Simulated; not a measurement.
Input file:

```
crystal:
  periodic: [false, false, false]
  atoms:
    - {symbol: C, position_ang: [1.602167, 0.002423, 0.185162]}
    - {symbol: F, position_ang: [-0.684548, 1.772174, 0.818097]}
    - {symbol: F, position_ang: [-0.428262, -0.532748, 2.271777]}
    - {symbol: Ge, position_ang: [-0.272004, 0.085078, 0.647099]}
    - {symbol: Ge, position_ang: [-1.993800, -0.951501, -0.691349]}
    - {symbol: H, position_ang: [2.176039, 0.542617, 0.952819]}
    - {symbol: H, position_ang: [1.941451, -1.043051, 0.149520]}
    - {symbol: H, position_ang: [1.775507, 0.473147, -0.793498]}
    - {symbol: H, position_ang: [-1.970055, -0.355103, -2.104502]}
    - {symbol: H, position_ang: [-3.354719, -0.692800, -0.039435]}
    - {symbol: H, position_ang: [-1.734250, -2.461044, -0.776234]}
basis:
  gaussian: {orbitals: def2-SVPD}
hamiltonian: {xc: {name: PBE0}}
output: {forces: true, orbitals: {seedname: orbitals}}
```

Command:

```sh
dft run input.yaml --threads 2 --pin off --max-ram 4350MiB --events-out events.jsonl --progress --plain --runs-dir runs
```

Geometry: r2SCAN-D4/def2-SVP.

Computed with an electronic-structure code, isolated molecule in a Gaussian basis; Kohn-Sham density functional theory, functional PBE0.

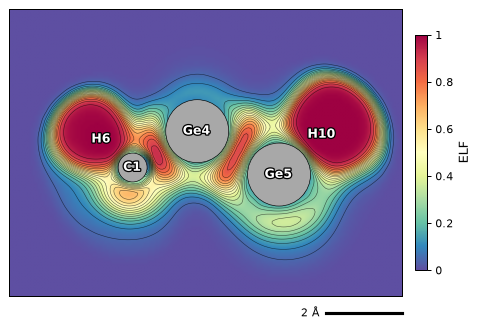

CH₆F₂Ge₂. ELF on the plane of atoms Ge4, C1 and H6. Grey discs cover the atomic cores.

Q: Interpret the plot.

A: The section cuts through C, Ge and H sites. C–Ge (1.93 Å): the ELF peaks at about 0.90 in the valence shell of C, 0.7 Å from its nucleus, and is about 0.70 at the midpoint. Ge–Ge (2.41 Å): the ELF peaks at about 0.85 between the atoms (a covalent bond). C–H (1.10 Å): the ELF climbs to about 1 towards the hydrogen, as it does in any bond to H; a covalent bond by its length. Ge–H (1.53 Å): the ELF climbs to about 1 towards the hydrogen.

Run time: the run behind this (11 atoms in its input) took 31 s of wall time on 2 threads of AMD EPYC (Zen 3). The host was shared with other jobs. The program was a development build.
